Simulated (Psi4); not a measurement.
Property calculation of SiCl$_{3}$F

System: SiCl$_{3}$F, SMILES F[Si](Cl)(Cl)Cl.
Method: PBE0/def2-TZVPP, RKS, dispersion D4 (Psi4 1.11).

The geometry was optimised with PBE0/def2-TZVP.

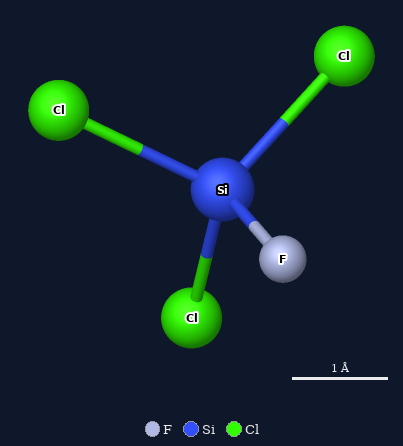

The input geometry (ball-and-stick view, seen at a tilt).

## Input file (input.dat)
```
memory 3.3 GB

molecule m {
  0 1
  F
  Si 1 r2
  Cl 2 r3 1 a3
  Cl 2 r4 1 a4 3 d4
  Cl 2 r5 1 a5 3 d5

  r2 = 1.574875
  r3 = 2.014413
  a3 = 108.36896
  r4 = 2.014427
  a4 = 108.4423
  d4 = -119.99628
  r5 = 2.01438
  a5 = 108.34553
  d5 = 119.94364
  units angstrom
  symmetry c1
}

set scf_type df
set dft_radial_points 99
set dft_spherical_points 590

e, wfn = energy('pbe0-d4/def2-TZVPP', return_wfn=True)
oeprop(wfn, 'DIPOLE', 'MULLIKEN_CHARGES', 'LOWDIN_CHARGES', 'WIBERG_LOWDIN_INDICES')
print_variables()
```

Run on 2 threads of AMD EPYC (Zen 3), 192 GiB of memory available, shared host.

Command:
```bash
psi4 -i input.dat -o output.dat -n 2
```

## The program's output
```
Psi4 1.11 release

   => Loading Basis Set <=

    Name: DEF2-TZVPP
    Role: ORBITAL
    Keyword: BASIS

   => PBE0-D4(BJ,EEQ)ATM: Empirical Dispersion <=

        a1 =       0.400856
        a2 =       5.029288
       alp =      16.000000
        s6 =       1.000000
        s8 =       1.200655
        s9 =       1.000000
        ga =       3.000000
        gc =       2.000000
        wf =       6.000000

         ---------------------------------------------------------
                                   SCF
                              RKS Reference
                        2 Threads,   3147 MiB Core
         ---------------------------------------------------------

  ==> Geometry <==

    Molecular point group: c1
    Full point group: C1

    Geometry (in Angstrom), charge = 0, multiplicity = 1:

       Center              X                  Y                   Z               Mass
    ------------   -----------------  -----------------  -----------------  -----------------
         F           -0.000407213009     0.000465789367    -1.816732864794    18.998403162730
         SI          -0.000407213009     0.000465789367    -0.241857864794    27.976926534650
         CL          -0.000407213009    -1.911306573889     0.392954048817    34.968852682000
         CL          -1.655419113571     0.955844089420     0.395405072396    34.968852682000
         CL           1.656373355262     0.954836767369     0.392161826813    34.968852682000

  Running in c1 symmetry.

  Rotational constants: A =      0.06194  B =      0.06190  C =      0.04398 [cm^-1]
  Rotational constants: A =   1856.91530  B =   1855.59255  C =   1318.34389 [MHz]
  Nuclear repulsion =  451.591350097623035

  Charge       = 0
  Multiplicity = 1
  Electrons    = 74
  Nalpha       = 37
  Nbeta        = 37

  ==> Algorithm <==

  SCF Algorithm Type is DF.
  DIIS enabled.
  MOM disabled.
  Fractional occupation disabled.
  Guess Type is SAD.
  Energy threshold   = 1.00e-06
  Density threshold  = 1.00e-06
  Integral threshold = 1.00e-12

  ==> Primary Basis <==

  Basis Set: DEF2-TZVPP
    Blend: DEF2-TZVPP
    Number of shells: 67
    Number of basis functions: 199
    Number of Cartesian functions: 228
    Spherical Harmonics?: true
    Max angular momentum: 3

  ==> DFT Potential <==

   => LibXC <=

    Version 7.1.2

   => Composite Functional: PBE0-D4BJEEQATM <=

    PBE0-d4bjeeqatm Hyb-GGA Exchange-Correlation Functional

    Deriv               =              1
    GGA                 =           TRUE
    Meta                =          FALSE

    Exchange Hybrid     =           TRUE
    MP2 Hybrid          =          FALSE

   => Exchange Functionals <=

    0.7500   Perdew, Burke & Ernzerhof

   => Exact (HF) Exchange <=

    0.2500               HF

   => Correlation Functionals <=

    1.0000   Perdew, Burke & Ernzerhof

   => LibXC Density Thresholds  <==

    XC_HYB_GGA_XC_PBEH:  1.00E-15

   => Molecular Quadrature <=

    Radial Scheme          =       TREUTLER
    Pruning Scheme         =           NONE
    Nuclear Scheme         =       TREUTLER

    Blocking Scheme        =         OCTREE
    BS radius alpha        =              1
    Pruning alpha          =              1
    Radial Points          =             99
    Spherical Points       =            590
    Total Points           =         274500
    Total Blocks           =           2113
    Max Points             =            256
    Max Functions          =            172
    Weights Tolerance      =       1.00E-15

   => Loading Basis Set <=

    Name: (DEF2-TZVPP AUX)
    Role: JKFIT
    Keyword: DF_BASIS_SCF

  ==> Integral Setup <==

  DFHelper Memory: AOs need 0.168 GiB; user supplied 1.331 GiB.
  SCF_SUBTYPE=INCORE selected. In-core MEM_DF algorithm will be used.
  Using in-core AOs.

  ==> MemDFJK: Density-Fitted J/K Matrices <==

    J tasked:                   Yes
    K tasked:                   Yes
    wK tasked:                   No
    Memory [MiB]:              1362
    Algorithm:                 Core
    Schwarz Cutoff:           1E-12
    Mask sparsity (%):       9.5907
    Fitting Condition:        1E-10

   => Auxiliary Basis Set <=

  Basis Set: (DEF2-TZVPP AUX)
    Blend: DEF2-UNIVERSAL-JKFIT
    Number of shells: 177
    Number of basis functions: 589
    Number of Cartesian functions: 713
    Spherical Harmonics?: true
    Max angular momentum: 4

  Cached 100.0% of DFT collocation blocks in 0.974 [GiB].

  Minimum eigenvalue in the overlap matrix is 3.7226907214E-03.
  Reciprocal condition number of the overlap matrix is 8.1341207475E-04.
    Using symmetric orthogonalization.

  ==> Pre-Iterations <==

  SCF Guess: Superposition of Atomic Densities via on-the-fly atomic UHF (no occupation information).

   -------------------------
    Irrep   Nso     Nmo
   -------------------------
     A        199     199
   -------------------------
    Total     199     199
   -------------------------

  ==> Iterations <==

                           Total Energy        Delta E     RMS |[F,P]|

   @DF-RKS iter SAD: -1769.54430619499681   -1.76954e+03   0.00000e+00
   @DF-RKS iter   1: -1769.51672231414045    2.75839e-02   2.99591e-03 ADIIS/DIIS
   @DF-RKS iter   2: -1769.49489441600849    2.18279e-02   3.12436e-03 ADIIS/DIIS
   @DF-RKS iter   3: -1769.59613389852530   -1.01239e-01   7.75909e-04 ADIIS/DIIS
   @DF-RKS iter   4: -1769.60276249194408   -6.62859e-03   6.09339e-05 DIIS
   @DF-RKS iter   5: -1769.60280741343900   -4.49215e-05   1.61232e-05 DIIS
   @DF-RKS iter   6: -1769.60280987873398   -2.46529e-06   8.39514e-06 DIIS
   @DF-RKS iter   7: -1769.60281110803703   -1.22930e-06   1.06952e-06 DIIS
   @DF-RKS iter   8: -1769.60281112628013   -1.82431e-08   3.54127e-07 DIIS
  Energy and wave function converged.

  ==> Post-Iterations <==

   Electrons on quadrature grid:
      Ntotal   =   74.0000001313 ; deviation = 1.313e-07

    Orbital Energies [Eh]
    ---------------------

    Doubly Occupied:

       1A   -101.731131     2A   -101.731032     3A   -101.730993
       4A    -66.386254     5A    -24.798529     6A     -9.558809
       7A     -9.558714     8A     -9.558676     9A     -7.290622
      10A     -7.290526    11A     -7.290487    12A     -7.285533
      13A     -7.285483    14A     -7.285437    15A     -7.285400
      16A     -7.285390    17A     -7.285351    18A     -5.453746
      19A     -3.788492    20A     -3.788401    21A     -3.788398
      22A     -1.260164    23A     -0.908673    24A     -0.873566
      25A     -0.873482    26A     -0.597496    27A     -0.513305
      28A     -0.508503    29A     -0.508489    30A     -0.443496
      31A     -0.443441    32A     -0.397525    33A     -0.389264
      34A     -0.389241    35A     -0.365027    36A     -0.364956
      37A     -0.353797

    Virtual:

      38A     -0.009319    39A      0.023822    40A      0.046125
      41A      0.046301    42A      0.114248    43A      0.140899
      44A      0.140931    45A      0.166698    46A      0.190562
      47A      0.190649    48A      0.208886    49A      0.208907
      50A      0.282300    51A      0.316903    52A      0.319290
      53A      0.319306    54A      0.339766    55A      0.346317
      56A      0.346334    57A      0.369657    58A      0.369764
      59A      0.396839    60A      0.401183    61A      0.414499
      62A      0.414603    63A      0.502743    64A      0.513364
      65A      0.513480    66A      0.532682    67A      0.565251
      68A      0.565360    69A      0.620234    70A      0.620347
      71A      0.629580    72A      0.668517    73A      0.704079
      74A      0.713099    75A      0.713288    76A      0.734869
      77A      0.735005    78A      0.912172    79A      0.912240
      80A      0.929081    81A      0.994679    82A      1.019227
      83A      1.019435    84A      1.051559    85A      1.093811
      86A      1.093929    87A      1.192882    88A      1.193043
      89A      1.208283    90A      1.252337    91A      1.252462
      92A      1.275020    93A      1.369227    94A      1.533571
      95A      1.533661    96A      1.541675    97A      1.726341
      98A      1.726459    99A      1.726857   100A      1.758353
     101A      1.758469   102A      1.788545   103A      1.815404
     104A      1.826783   105A      1.826882   106A      1.858252
     107A      1.858356   108A      1.872437   109A      1.872642
     110A      1.874797   111A      1.939914   112A      1.991219
     113A      1.991255   114A      2.042036   115A      2.052120
     116A      2.052211   117A      2.060507   118A      2.060559
     119A      2.062144   120A      2.063433   121A      2.063501
     122A      2.091022   123A      2.188773   124A      2.188823
     125A      2.216211   126A      2.216663   127A      2.218940
     128A      2.229247   129A      2.237193   130A      2.237244
     131A      2.253237   132A      2.287778   133A      2.364128
     134A      2.364324   135A      2.507493   136A      2.523781
     137A      2.524213   138A      2.597799   139A      2.604051
     140A      2.604671   141A      2.618072   142A      2.618761
     143A      2.648092   144A      2.709467   145A      2.944243
     146A      2.944485   147A      3.329669   148A      3.329822
     149A      3.691385   150A      3.989392   151A      4.399690
     152A      4.399878   153A      4.886315   154A      4.886803
     155A      5.016192   156A      6.253685   157A      6.253931
     158A      6.347273   159A      6.852328   160A      6.852559
     161A      6.877852   162A      6.877887   163A      6.973599
     164A      6.973630   165A      7.227183   166A      8.041430
     167A      8.041506   168A      8.044329   169A      8.064720
     170A      8.064768   171A      8.080855   172A      8.116777
     173A      8.142402   174A      8.142443   175A      8.178808
     176A      8.186252   177A      8.189709   178A      8.189787
     179A      8.203196   180A      8.203317   181A      8.358123
     182A      8.358169   183A      8.633110   184A      8.633181
     185A      8.833650   186A     10.648278   187A     10.754106
     188A     10.759750   189A     10.759908   190A     10.776515
     191A     10.776696   192A     10.782991   193A     11.216001
     194A     11.216242   195A     11.720665   196A     24.871446
     197A     24.871680   198A     25.090392   199A     57.044839

    Final Occupation by Irrep:
              A
    DOCC [    37 ]
    NA   [    37 ]
    NB   [    37 ]

  @DF-RKS Final Energy: -1769.60281112628013

   => Energetics <=

    Nuclear Repulsion Energy =            451.5913500976230353
    One-Electron Energy =               -3347.2739543583693376
    Two-Electron Energy =                1213.4584732583271034
    DFT Exchange-Correlation Energy =     -87.3719108731100533
    Empirical Dispersion Energy =          -0.0067692507510036
    VV10 Nonlocal Energy =                  0.0000000000000000
    Total Energy =                      -1769.6028111262801303

Computation Completed

Properties will be evaluated at   0.000000,   0.000000,   0.000000 [a0]

Properties computed using the SCF density matrix

 Multipole Moments:

 ------------------------------------------------------------------------------------
     Multipole            Electronic (a.u.)      Nuclear  (a.u.)        Total (a.u.)
 ------------------------------------------------------------------------------------

 L = 1.  Multiply by 2.5417464519 to convert [e a0] to [Debye]
 Dipole X            :         -0.0009873           -0.0001255           -0.0011128
 Dipole Y            :          0.0009742            0.0001436            0.0011178
 Dipole Z            :         -0.4114095            0.6278619            0.2164525
 Magnitude           :                                                    0.2164582

 ------------------------------------------------------------------------------------

	total time  =         11 seconds =       0.18 minutes

Properties will be evaluated at   0.000000,   0.000000,   0.000000 [a0]
OEProp: No title given, name of density matrix used for the following properties is 'SCF density'

 Multipole Moments:

 ------------------------------------------------------------------------------------
     Multipole            Electronic (a.u.)      Nuclear  (a.u.)        Total (a.u.)
 ------------------------------------------------------------------------------------

 L = 1.  Multiply by 2.5417464519 to convert [e a0] to [Debye]
 Dipole X            :         -0.0009873           -0.0001255           -0.0011128
 Dipole Y            :          0.0009742            0.0001436            0.0011178
 Dipole Z            :         -0.4114095            0.6278619            0.2164525
 Magnitude           :                                                    0.2164582

 ------------------------------------------------------------------------------------
  Mulliken Charges: (a.u.)
   Center  Symbol    Alpha    Beta     Spin     Total
       1     F     4.62842  4.62842  0.00000 -0.25684
       2    SI     6.62364  6.62364  0.00000  0.75271
       3    CL     8.58269  8.58269  0.00000 -0.16537
       4    CL     8.58259  8.58259  0.00000 -0.16519
       5    CL     8.58266  8.58266  0.00000 -0.16532

   Total alpha = 37.00000, Total beta = 37.00000, Total charge =  0.00000

  Lowdin Charges: (a.u.)
   Center  Symbol    Alpha    Beta     Spin     Total
       1     F     4.46949  4.46949  0.00000  0.06103
       2    SI     7.50337  7.50337  0.00000 -1.00675
       3    CL     8.34242  8.34242  0.00000  0.31517
       4    CL     8.34235  8.34235  0.00000  0.31530
       5    CL     8.34237  8.34237  0.00000  0.31525

  Total alpha = 37.00000, Total beta = 37.00000, Total charge =  0.00000

  Wiberg Bond Indices using Orthogonal Lowdin Orbitals:

  Irrep: 1 Size: 5 x 5

                 1                   2                   3                   4                   5

    1     0.00000000000000     1.79925950646849     0.05190686116462     0.05182013696208     0.05195230547531
    2     1.79925950646849     0.00000000000000     1.93067183726545     1.93090853591246     1.93080245193721
    3     0.05190686116462     1.93067183726545     0.00000000000000     0.06794715268974     0.06792107515416
    4     0.05182013696208     1.93090853591246     0.06794715268974     0.00000000000000     0.06782766288623
    5     0.05195230547531     1.93080245193721     0.06792107515416     0.06782766288623     0.00000000000000

  Atomic Valences:

 #  #
 Irrep: 1
      1:    1.954938810070492
      2:    7.591642331583605
      3:    2.118446926273966
      4:    2.118503488450504
      5:    2.118503495452902

  Variable Map:
  ----------------------------------------------------------------------------
  "CURRENT ENERGY"                                  =>   -1769.602811126280
  "CURRENT REFERENCE ENERGY"                        =>   -1769.602811126280
  "DD SOLVATION ENERGY"                             =>       0.000000000000
  "DFT FUNCTIONAL TOTAL ENERGY"                     =>   -1769.596041875529
  "DFT TOTAL ENERGY"                                =>   -1769.602811126280
  "DFT VV10 ENERGY"                                 =>       0.000000000000
  "DFT XC ENERGY"                                   =>     -87.371910873110
  "DISPERSION CORRECTION ENERGY"                    =>      -0.006769250751
  "GRID ELECTRONS ALPHA"                            =>      37.000000065649
  "GRID ELECTRONS BETA"                             =>      37.000000065649
  "GRID ELECTRONS TOTAL"                            =>      74.000000131299
  "NUCLEAR REPULSION ENERGY"                        =>     451.591350097623
  "ONE-ELECTRON ENERGY"                             =>   -3347.273954358369
  "PBE0-D4(BJ,EEQ)ATM DISPERSION CORRECTION ENERGY" =>      -0.006769250751
  "PCM POLARIZATION ENERGY"                         =>       0.000000000000
  "PE ENERGY"                                       =>       0.000000000000
  "SCF ITERATION ENERGY"                            =>   -1769.602811126280
  "SCF ITERATIONS"                                  =>       8.000000000000
  "SCF TOTAL ENERGY"                                =>   -1769.602811126280
  "TWO-ELECTRON ENERGY"                             =>    1213.458473258327
  "XC GRID RADIAL POINTS"                           =>      99.000000000000
  "XC GRID SPHERICAL POINTS"                        =>     590.000000000000
  "XC GRID TOTAL POINTS"                            =>  274500.000000000000

  Array Variable Map:
  ----------------------------------------------------------------------------
  "CURRENT DIPOLE"                                  =>      -0.001112810299 ... 0.216452457221 1 by 3
  "DIPOLE"                                          =>      -0.001112810299 ... 0.216452457221 1 by 3
  "SCF DIPOLE"                                      =>      -0.001112810299 ... 0.216452457221 1 by 3
  "SCF TOTAL ENERGIES"                              =>   -1769.544306194997 ... -1769.602811126280 1 by 9

    Psi4 run time: 0:00:11.07
```

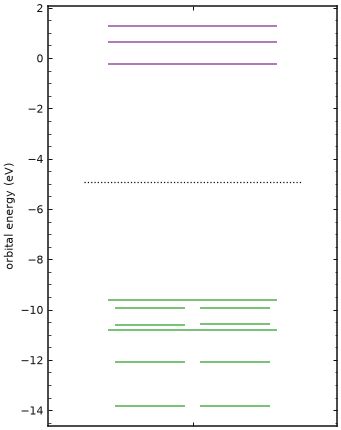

Orbital energies near the frontier; the dotted line parts filled from empty levels, and levels within 0.02 eV of each other stand side by side. Highest filled −9.63 eV, lowest empty −0.25 eV, 9.38 eV apart.

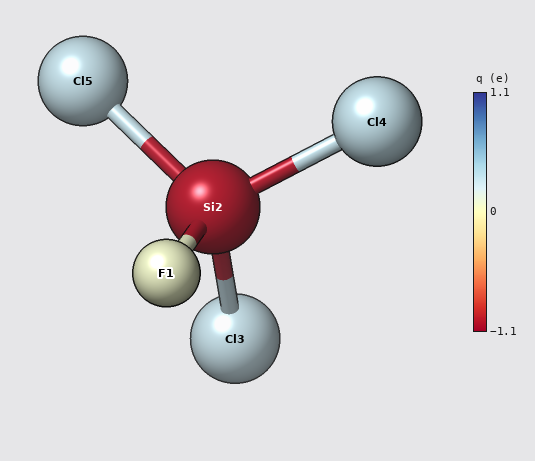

Löwdin charges, as the colour of each atom (ball-and-stick view, seen at a tilt; atoms are numbered from 1 in the order of the input). By element: F +0.06, Si −1.01 and Cl +0.32 e.

## Summary

| quantity | value |
| --- | --- |
| outcome | converged |
| total energy | −1769.602811 hartree |
| dispersion energy | −0.006769 hartree |
| basis functions | 199 |
| HOMO | −9.63 eV |
| LUMO | −0.25 eV |
| dipole moment | 0.55 D |
| wall time | 13 s (CPU time 35 s) |
| peak memory | 1.4 GiB |
